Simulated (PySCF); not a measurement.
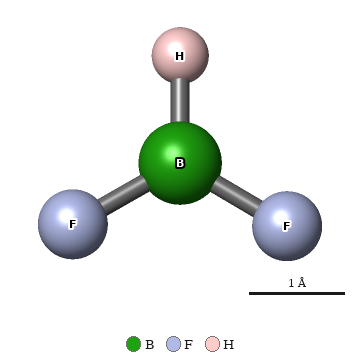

**Figure 1.** The starting structure (ball-and-stick view, seen at an oblique angle).

**BHF₂: geometry relaxation**

The run: geometry relaxation of BHF₂. Method and program: RKS PBE0-D4/def2-TZVP, density fitting (PySCF 2.14.0).

Log
```
relax step 1: E = -6125.860999 eV, largest force component 0.3965 eV/A
relax step 2: E = -6125.866675 eV, largest force component 0.2046 eV/A
relax step 3: E = -6125.868473 eV, largest force component 0.0099 eV/A
relax step 4: E = -6125.868475 eV, largest force component 0.0131 eV/A
relax step 5: E = -6125.868475 eV, largest force component 0.0130 eV/A
relax step 6: E = -6125.868477 eV, largest force component 0.0070 eV/A
```

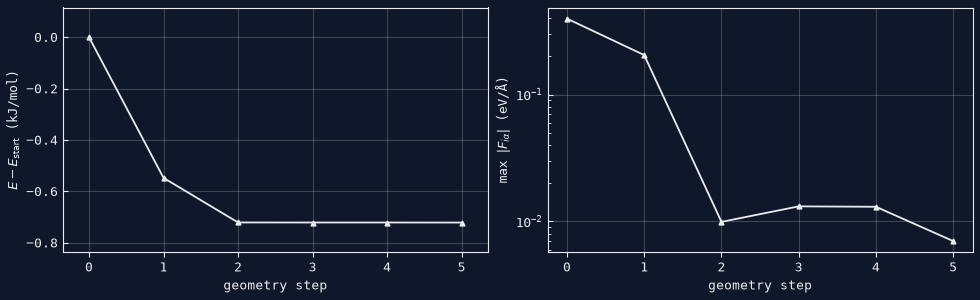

**Figure 2.** Progress of the relaxation, step by step (the first geometry is step 0 here and step 1 in the log).

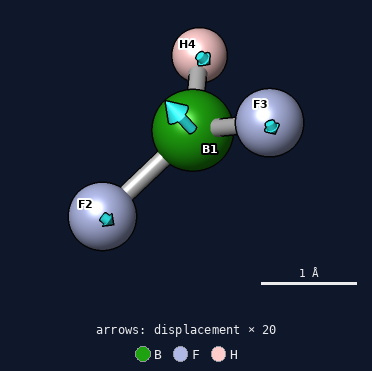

**Figure 3.** The starting structure with the displacements as teal arrows, magnified 20 times (ball-and-stick view, seen at a tilt). The two geometries are laid on each other by the best rigid fit. The largest move after the best rigid fit is that of B1, 0.025 Å. Largest moves by element: B 0.025 Å, H 0.009 Å, F 0.008 Å. The energy falls by 0.72 kJ/mol in 5 geometry steps. The largest force component goes from 0.4 to 0.007 eV/Å. (Atoms are counted from 1 in the order of the input.)

```
Total energy -6125.868477 eV, <S^2> 0.0000
```

Trajectory as extended XYZ (Å, eV, eV/Å), 6 frames, from step=1 to step=6
```
4
Properties=species:S:1:pos:R:3:forces:R:3 step=1 energy=-6125.86100
B    -0.2964   -0.2501   -0.8481   -0.2020  -0.0321  -0.3965
F     0.5297   -1.2060   -1.2108    0.0054   0.0347   0.1540
F    -1.4383   -0.5912   -0.2932    0.1306   0.0003   0.0960
H    -0.0572    0.8904   -1.0995    0.0671  -0.0026   0.1472
4
Properties=species:S:1:pos:R:3:forces:R:3 step=2 energy=-6125.86668
B    -0.3095   -0.2506   -0.8795    0.0847  -0.0112   0.2046
F     0.5360   -1.2042   -1.1982   -0.0343   0.0154  -0.0627
F    -1.4257   -0.5934   -0.2772   -0.0113   0.0124  -0.0733
H    -0.0516    0.8937   -1.0888   -0.0369  -0.0158  -0.0690
4
Properties=species:S:1:pos:R:3:forces:R:3 step=3 energy=-6125.86847
B    -0.2995   -0.2486   -0.8689    0.0012   0.0091  -0.0011
F     0.5392   -1.2013   -1.2051    0.0099  -0.0085  -0.0040
F    -1.4222   -0.5927   -0.2815   -0.0099  -0.0023   0.0061
H    -0.0491    0.8947   -1.0902    0.0009   0.0027  -0.0008
4
Properties=species:S:1:pos:R:3:forces:R:3 step=4 energy=-6125.86848
B    -0.2926   -0.2457   -0.8681   -0.0114  -0.0099   0.0047
F     0.5481   -1.1963   -1.2061   -0.0007   0.0031   0.0010
F    -1.4111   -0.5926   -0.2731    0.0131   0.0044  -0.0054
H    -0.0483    0.8978   -1.0948    0.0013   0.0036  -0.0003
4
Properties=species:S:1:pos:R:3:forces:R:3 step=5 energy=-6125.86848
B    -0.2859   -0.2426   -0.8678   -0.0034  -0.0085   0.0014
F     0.5568   -1.1913   -1.2069   -0.0070   0.0080   0.0035
F    -1.4020   -0.5918   -0.2699    0.0130   0.0032  -0.0057
H    -0.0449    0.9015   -1.0962   -0.0002  -0.0014   0.0007
4
Properties=species:S:1:pos:R:3:forces:R:3 step=6 energy=-6125.86848
B    -0.2787   -0.2387   -0.8679    0.0060  -0.0013  -0.0020
F     0.5655   -1.1857   -1.2081   -0.0066   0.0070   0.0028
F    -1.3924   -0.5899   -0.2671    0.0042   0.0003  -0.0016
H    -0.0407    0.9059   -1.0976   -0.0011  -0.0044   0.0007
```

The run was set up as follows.

Input
```python
import json, numpy as np
from pyscf import gto, scf, dft, mp, cc
EV, BOHR = 27.211386245988, 0.529177210903
mol = gto.M(atom="""
B -0.296386 -0.250097 -0.848069
F 0.529739 -1.205968 -1.210753
F -1.438335 -0.591226 -0.293241
H -0.057209 0.890397 -1.099485
""", basis="def2-tzvp", charge=0, spin=0, max_memory=7225, verbose=0)
def mean_field(mol, dm=None):
    mf = dft.RKS(mol, xc="pbe0").density_fit()
    mf.conv_tol = 1e-9; mf.grids.level = 4
    mf.kernel(dm0=dm)
    if not mf.converged: mf = mf.newton().run(mf.mo_coeff, mf.mo_occ)
    assert mf.converged
    return mf
def d4(mol):
    from pyscf.dispersion.dftd4 import DFTD4Dispersion
    real = gto.M(atom=[(mol.atom_pure_symbol(i), mol.atom_coord(i)) for i in range(4)], unit='B', charge=mol.charge, spin=None, basis='def2-svp', verbose=0)
    r = DFTD4Dispersion(real, xc="pbe0", atm=True).get_dispersion(grad=True); return r["energy"], r["gradient"]
def energy_and_gradient(mol, dm=None):
    mf = mean_field(mol, dm); e, g = d4(mol)
    return mf, (mf.e_tot + e) * EV, (mf.nuc_grad_method().kernel()[:4] + g) * EV / BOHR
out = {}
# rational-function steps on a BFGS-updated Hessian; the first Hessian (eV/A^2) comes from GFN2-xTB
H = np.load("h0.npy"); x = mol.atom_coords(unit="A").ravel(); dm = old = None; trust = 0.2; steps = []
for it in range(90):
    mol.set_geom_(x.reshape(-1, 3), unit="A"); mf, e, g = energy_and_gradient(mol, dm); g = g.ravel(); dm = mf.make_rdm1()
    print(f"relax step {it + 1}: E = {e:.6f} eV, largest force component {abs(g).max():.4f} eV/A", flush=True); steps.append([e, x.reshape(-1, 3).tolist(), (-g).reshape(-1, 3).tolist()])
    if abs(g).max() < 0.008: out['converged'] = True; break
    if old is not None:
        s, z = x - old[0], g - old[1]
        if s @ z > 1e-8: H = H + np.outer(z, z) / (s @ z) - np.outer(H @ s, H @ s) / (s @ H @ s)
        trust = max(0.03, trust / 2) if e > old[2] + 1e-4 else min(0.35, trust * 1.3)
    w, V = np.linalg.eigh(H); w = np.maximum(abs(w), 0.08); f = V.T @ g; M = np.diag(np.append(w, 0.0)); M[-1, :-1] = M[:-1, -1] = f
    dx = V @ (-f / (w - np.linalg.eigvalsh(M)[0])); big = np.linalg.norm(dx.reshape(-1, 3), axis=1).max(); dx *= min(1, trust / big)
    old = (x, g, e); x = x + dx
out.update(energy=e, forces=steps[-1][2], positions=steps[-1][1], steps=steps)
out['s2'] = mf.spin_square()[0]; out['nelec'] = mol.nelec
print(f"Total energy {out['energy']:.6f} eV, <S^2> {out['s2']:.4f}")
json.dump(out, open("out.json", "w"), default=float)
```

Command:
```bash
OMP_NUM_THREADS=4 python run.py
```

Summary

| quantity | value |
| --- | --- |
| outcome | converged |
| total energy | −6125.8685 eV |
| largest force (length of the vector) at the end | 0.010 eV/Å |
| hardware | 4 threads of AMD EPYC, 23 GiB of memory available, shared host |
| wall time | 11 s (CPU time 36 s) |
| peak memory | 0.94 GiB |
